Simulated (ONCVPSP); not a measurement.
**An ONCV potential for germanium, from input to tests**

Aim: build the potential from the settings below, then test how well it stands in for the atom: other configurations, scattering, ghost states and the plane-wave cutoff that it needs.

Program: ONCVPSP 4.0.1. Reference atom: PBEsol, scalar-relativistic, spherical and spin-unpolarised. All values are calculated.

## 1. Settings

Typed settings, in words:

* element: germanium (Ge, Z = 32)
* type: optimised norm-conserving Vanderbilt (ONCV)
* frozen core: [Ne] 3s2
* valence charge: 20
* reference configuration: 3p6 3d10 4s1 4p3
* partial waves: 4s: rc 1.85 bohr, ncon 4, nbas 7, qcut 3 1/bohr, 1 projector; 3p+4p: rc 1.05 bohr, ncon 3, nbas 6, qcut 10.9 1/bohr, 2 projectors; 3d: rc 0.70 bohr, ncon 4, nbas 9, qcut 24.5 1/bohr, 2 projectors, debl 0.8 Ha
* local potential: polynomial inside 0.50 bohr (lpopt 5, dvloc0 3 Ha)
* core correction: not asked for

An earlier all-electron run gives the scale for the radii.

All-electron outer shells of the reference configuration (PBEsol, scalar-relativistic, ld1.x):

| shell | level (eV) | outermost node (bohr) | outermost maximum (bohr) |
| --- | --- | --- | --- |
| 2p | -1199.82 | – | 0.14 |
| 3s | -169.91 | 0.26 | 0.54 |
| 3p | -117.22 | 0.23 | 0.54 |
| 3d | -31.05 | – | 0.50 |
| 4s | -12.70 | 0.77 | 1.73 |
| 4p | -4.59 | 0.82 | 2.16 |

## 2. The generation run

Contents of Ge.dat:

```
# ATOM AND REFERENCE CONFIGURATION
# atsym  z   nc   nv     iexc    psfile
  Ge 32.00    4    4  -116133      upf
#
#   n    l    f
    1    0    2.00
    2    0    2.00
    2    1    6.00
    3    0    2.00
    3    1    6.00
    3    2   10.00
    4    0    1.00
    4    1    3.00
#
# PSEUDOPOTENTIAL AND OPTIMIZATION
# lmax
    2
#
#   l,   rc,      ep,       ncon, nbas, qcut
    0    1.85    0.00    4    7    3.00
    1    1.05    0.00    3    6   10.90
    2    0.70    0.00    4    9   24.50
#
# LOCAL POTENTIAL
# lloc, lpopt,  rc(5),   dvloc0
    4    5    0.50    3.00
#
# VANDERBILT-KLEINMAN-BYLANDER PROJECTORs
# l, nproj, debl
    0    1    0.40
    1    2    0.50
    2    2    0.80
#
# MODEL CORE CHARGE
# icmod, fcfact, rcfact
    0    0.00    0.00
#
# LOG DERIVATIVE ANALYSIS
# epsh1, epsh2, depsh
   -6.00    5.00    0.04
#
# OUTPUT GRID
# rlmax, drl
    6.00    0.01
#
# TEST CONFIGURATIONS
# ncnf
    4
# nvcnf
#   n    l    f
    4
    3    1    6.00
    3    2   10.00
    4    0    2.00
    4    1    2.00
#
    4
    3    1    6.00
    3    2   10.00
    4    0    2.00
    4    1    1.00
#
    4
    3    1    6.00
    3    2   10.00
    4    0    2.00
    4    1    0.00
#
    4
    3    1    6.00
    3    2   10.00
    4    0    1.00
    4    1    2.00
#
```

Command:

```sh
$ oncvpsp.x < Ge.dat > Ge.out
```

Output in Ge.out (without the consistency checks and plot data):

```text
ONCVPSP  (Optimized Norm-Conservinng Vanderbilt PSeudopotential)
scalar-relativistic version 4.0.1

#   n    l    f        energy (Ha)
    1    0    2.00    -4.0254583E+02
    2    0    2.00    -5.0433878E+01
    2    1    6.00    -4.4092477E+01
    3    0    2.00    -6.2441431E+00
    3    1    6.00    -4.3076039E+00
    3    2   10.00    -1.1411587E+00
    4    0    1.00    -4.6671607E-01
    4    1    3.00    -1.6862105E-01

Reference configufation results
  iterations    26
  all-electron total energy (Ha)   -2.09700073D+03

Begin loop to  construct optimized pseudo wave functions
and semi-local pseudopoentials for all angular momenta

Calculating optimized projector #   1

 for l=   0

    Fraction of norm inside rc  0.432182
    Optimizing pswf for qcut=   3.01 a_B^-1,  ecut=   4.52 Ha
    Residual kinetic energy error=  1.46D-02 Ha

    Energy error per electron        Cutoff
         Ha          eV             Ha
         0.01000     0.27211        5.25
         0.00100     0.02721       27.57
         0.00010     0.00272       35.13
         0.00001     0.00027       45.18

Calculating optimized projector #   1

 for l=   1

    Fraction of norm inside rc  0.925377
    Optimizing pswf for qcut=  10.91 a_B^-1,  ecut=  59.55 Ha
    Residual kinetic energy error=  4.63D-05 Ha

    Energy error per electron        Cutoff
         Ha          eV             Ha
         0.01000     0.27211       41.37
         0.00100     0.02721       50.19
         0.00010     0.00272       56.96
         0.00001     0.00027      110.61

Calculating optimized projector #   2

 for l=   1

    Fraction of norm inside rc  0.026727
    Optimizing pswf for qcut=  10.91 a_B^-1,  ecut=  59.55 Ha
    Residual kinetic energy error=  8.33D-06 Ha

    Energy error per electron        Cutoff
         Ha          eV             Ha
         0.01000     0.27211       30.65
         0.00100     0.02721       42.10
         0.00010     0.00272       51.54
         0.00001     0.00027       58.96

WARNING wellstate: negative energy specified for n= 4 l=  2
WARNING scattering state with energy  0.25000000
WARNING will be used for the first projector

   Wellstate for l =  2  n =  4
     eigenvalue =   0.2500
     asymptotic potential =   0.7500
     half-point radius =  6.1848

Calculating optimized projector #   1

 for l=   2

    Fraction of norm inside rc  0.558230
    Optimizing pswf for qcut=  24.50 a_B^-1,  ecut= 300.07 Ha
    Residual kinetic energy error=  1.47D-07 Ha

    Energy error per electron        Cutoff
         Ha          eV             Ha
         0.01000     0.27211      175.50
         0.00100     0.02721      211.35
         0.00010     0.00272      241.39
         0.00001     0.00027      264.37

Calculating optimized projector #   2

 for l=   2

    Fraction of norm inside rc  0.017215
    Optimizing pswf for qcut=  24.50 a_B^-1,  ecut= 300.07 Ha
    Residual kinetic energy error=  7.18D-09 Ha

    Energy error per electron        Cutoff
         Ha          eV             Ha
         0.01000     0.27211      111.25
         0.00100     0.02721      160.38
         0.00010     0.00272      200.35
         0.00001     0.00027      233.10

Construct Vanderbilt / Kleinmman-Bylander projectors

B matrix Hermiticity error, ll=   1
   1   2    5.0209E-04

  Orthonormal projector coefficients -3.4357E+01  1.1951E+01

B matrix Hermiticity error, ll=   2
   1   2    1.2355E-04

  Orthonormal projector coefficients -2.2073E+01 -4.8307E+00

Pseudoatom total energy -230.563208

Diagnostic tests using Vanderbilt-Kleinman-Bylander pseudopotentials
  1 or more projectors used as specified by nproj input data

   l    rcore       rmatch      e in        delta e   norm test  slope test

   0   1.8521509   1.9083862  -0.4667161  -0.0000025   0.9999995   1.0000166

   1   1.0555193   1.0875672  -4.3076039  -0.0028088   1.0025098   1.0020349
   1   1.0555193   1.0875672  -0.1686210   0.0003660   1.0038423   1.0006917

   2   0.7027543   0.7240914  -1.1411587  -0.0000388   1.0002419   1.0002000
   2   0.7027543   0.7240914   0.2500000  -0.0001153   1.0005012   1.0005012

 Testing for bound ghosts
   n   l    E NL Schr. Eq   E Basis Diag.   E Cutoff

       0                      -20.424670     36.51  WARNING - GHOST(-)
   1   0       -0.466719       -0.463827     36.51

   2   1       -4.310413       -4.310391    139.99
       1                       -1.312179    139.99  WARNING - GHOST(-)
   3   1       -0.168255        0.147671    139.99

   3   2       -1.141197       -1.103755    896.35

 Testing for highly-localized positive-energy ghosts
       l    <radius>/rc     E Basis Diag.   E Cutoff

Test configuration 0

   n   l     f        eae           eps        diff
   1   0  2.0000 -402.54582572
   2   0  2.0000  -50.43387774
   2   1  6.0000  -44.09247736
   3   0  2.0000   -6.24414314
   3   1  6.0000   -4.30760385   -4.31041261   -2.81D-03
   3   2 10.0000   -1.14115870   -1.14119747   -3.88D-05
   4   0  1.0000   -0.46671607   -0.46671856   -2.48D-06
   4   1  3.0000   -0.16862105   -0.16825502    3.66D-04

    Total energies and differences
      AE_ref= -2.09700073D+03  AE_tst= -2.09700073D+03  dif=  0.00D+00
      PS_ref= -2.30563208D+02  PS_tst= -2.30563208D+02  dif= -1.14D-13
      PSP excitation error=  1.14D-13

Test configuration 1

   n   l     f        eae           eps        diff
   1   0  2.0000 -402.47925915
   2   0  2.0000  -50.36994596
   2   1  6.0000  -44.02854919
   3   0  2.0000   -6.17815540
   3   1  6.0000   -4.24181632   -4.24767994   -5.86D-03
   3   2 10.0000   -1.07721084   -1.08043630   -3.23D-03
   4   0  2.0000   -0.43157489   -0.43119357    3.81D-04
   4   1  2.0000   -0.14321623   -0.14293906    2.77D-04

    Total energies and differences
      AE_ref= -2.09700073D+03  AE_tst= -2.09729404D+03  dif= -2.93D-01
      PS_ref= -2.30563208D+02  PS_tst= -2.30856648D+02  dif= -2.93D-01
      PSP excitation error=  1.37D-04

Test configuration 2

   n   l     f        eae           eps        diff
   1   0  2.0000 -402.81481964
   2   0  2.0000  -50.70273372
   2   1  6.0000  -44.36169648
   3   0  2.0000   -6.51055147
   3   1  6.0000   -4.57423367   -4.57954132   -5.31D-03
   3   2 10.0000   -1.40889149   -1.41178856   -2.90D-03
   4   0  2.0000   -0.73106627   -0.73024954    8.17D-04
   4   1  1.0000   -0.41368296   -0.41315393    5.29D-04

    Total energies and differences
      AE_ref= -2.09700073D+03  AE_tst= -2.09702014D+03  dif= -1.94D-02
      PS_ref= -2.30563208D+02  PS_tst= -2.30583102D+02  dif= -1.99D-02
      PSP excitation error=  4.92D-04

Test configuration 3

   n   l     f        eae           eps        diff
   1   0  2.0000 -403.22436181
   2   0  2.0000  -51.10592045
   2   1  6.0000  -44.76566347
   3   0  2.0000   -6.91266269
   3   1  6.0000   -4.97630339   -4.97993826   -3.63D-03
   3   2 10.0000   -1.80910453   -1.81078409   -1.68D-03
   4   0  2.0000   -1.07613442   -1.07454164    1.59D-03

    Total energies and differences
      AE_ref= -2.09700073D+03  AE_tst= -2.09645239D+03  dif=  5.48D-01
      PS_ref= -2.30563208D+02  PS_tst= -2.30016055D+02  dif=  5.47D-01
      PSP excitation error=  1.19D-03

Test configuration 4

   n   l     f        eae           eps        diff
   1   0  2.0000 -402.88101213
   2   0  2.0000  -50.76628728
   2   1  6.0000  -44.42521764
   3   0  2.0000   -6.57627543
   3   1  6.0000   -4.63972909   -4.64207243   -2.34D-03
   3   2 10.0000   -1.47244753   -1.47218971    2.58D-04
   4   0  1.0000   -0.76688037   -0.76660425    2.76D-04
   4   1  2.0000   -0.44267157   -0.44204402    6.28D-04

    Total energies and differences
      AE_ref= -2.09700073D+03  AE_tst= -2.09669932D+03  dif=  3.01D-01
      PS_ref= -2.30563208D+02  PS_tst= -2.30262254D+02  dif=  3.01D-01
      PSP excitation error=  4.57D-04
```

It took 3 s on 1 thread, shared host.

The projector energies used in the d channel were -1.141, 0.250 Ha; the program set a typed value aside.

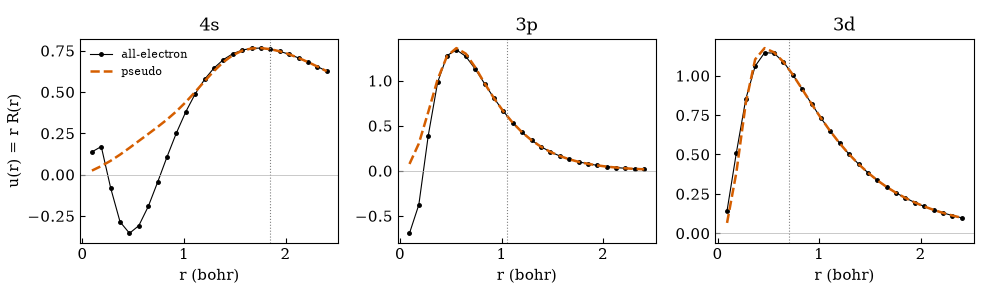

Bound waves of the atom and their pseudo partners (4s, 3p, 3d), with the matching radii dotted. The curves join 26 sampled radii, too few to resolve the innermost nodes.

## 3. The configuration tests of the same run

Energies count from the reference configuration 3p6 3d10 4s1 4p3; the error is all-electron less pseudo.

| valence configuration | charge | ΔE all-electron (eV) | error AE − PS (meV) |
| --- | --- | --- | --- |
| 3p6 3d10 4s2 4p2 | 0 | -7.981 | +3.7 |
| 3p6 3d10 4s2 4p1 | +1 | -0.528 | +13 |
| 3p6 3d10 4s2 4p0 | +2 | 14.921 | +32 |
| 3p6 3d10 4s1 4p2 | +1 | 8.202 | +12 |

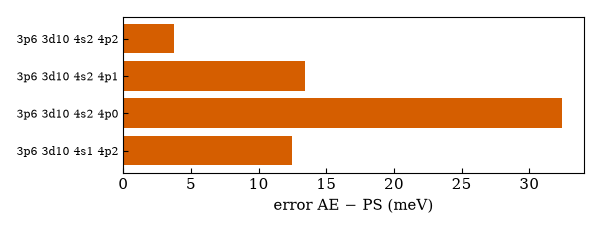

Error of the potential in each test configuration.

## 4. Scattering by logarithmic derivatives

Taken from the files of the generation run. The phase is arctan(r·R′/R) of the radial function R, unwrapped, with energies in Ha. A pole is an energy at which the radial function vanishes at the test radius. The pseudo phase is shifted by a multiple of π to meet the all-electron one at the reference energy. Levels narrower than the energy grid can be missing from the poles. The last column is the largest difference on the grid between −0.5 and +0.5 Ha.

| channel | radius (bohr) | reference (Ha) | poles AE | poles PS | window around the reference with phases within 0.05 rad (Ha) | largest difference near zero (rad) |
| --- | --- | --- | --- | --- | --- | --- |
| s | 1.87 | -0.47 | 1.40 | 0.85, 2.60 | below 0.7 | 0.030 |
| p | 1.07 | -0.17 | -3.26 | -3.27, -1.32 | above -1.2 | 0.002 |
| d | 0.71 | -1.14 | 4.54 | 4.54 | the whole range | 0.000 |

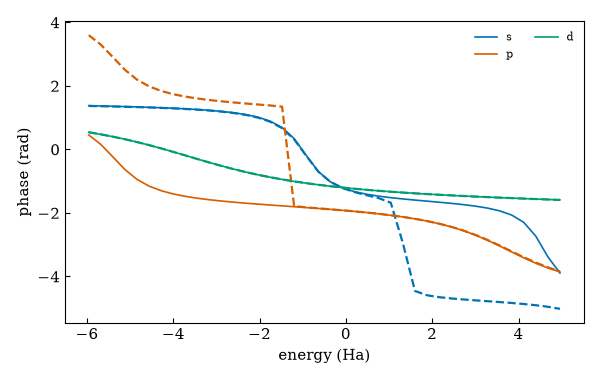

All-electron (solid) and pseudo (dashed) phases against energy.

## 5. Convergence and ghost test

Read off the output, the cutoffs (Ha) at which the residual kinetic energy of the hardest occupied pseudo-wave falls to 1 and 0.1 mHa per electron: 211 Ha and 241 Ha.

The program's own ghost test: GHOST(-) flagged for s at -555.8 eV, p at -35.7 eV; no localised positive-energy state flagged.

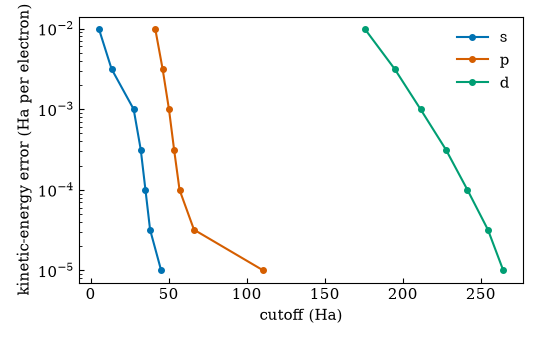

Convergence profile of the first projector's wave in each channel.

## 6. Outcome

```
                                                quantity                            value
  cutoffs for 1 and 0.1 mHa per electron, occupied waves                211 Ha and 241 Ha
                                            bound ghosts  s at -555.78 eV, p at -35.71 eV
                                          GHOST(+) flags               none at low energy
                       largest miss of a reference level                      76 meV (3p)
                            largest test error (AE − PS)    +32 meV, for 3p6 3d10 4s2 4p0
largest phase difference near zero energy, channels read                        0.030 rad
                 projector energies reset by the program              d: -1.141, 0.250 Ha
```

In words: A bound ghost (s, p) makes it unfit for use: electrons can fall into a state that the atom doesn't have. Already in the reference configuration the 3p level is off by 76 meV. By total energies transferability is fair: the largest error is 32 meV on 14.9 eV, for 3p6 3d10 4s2 4p0. By its cutoff, 211 Ha for the looser tolerance, it is very hard. At the looser tolerance the 3d wave is the slowest; 3p needs 50 Ha. Near zero energy the phases of the channels with partial waves agree within 0.030 rad. The pseudo curves have poles with no partner nearby in the atom's: s at 0.85 Ha, p at -1.32 Ha. At positive energy that is a spurious or a displaced resonance. All of this concerns the isolated atom, not yet a solid.
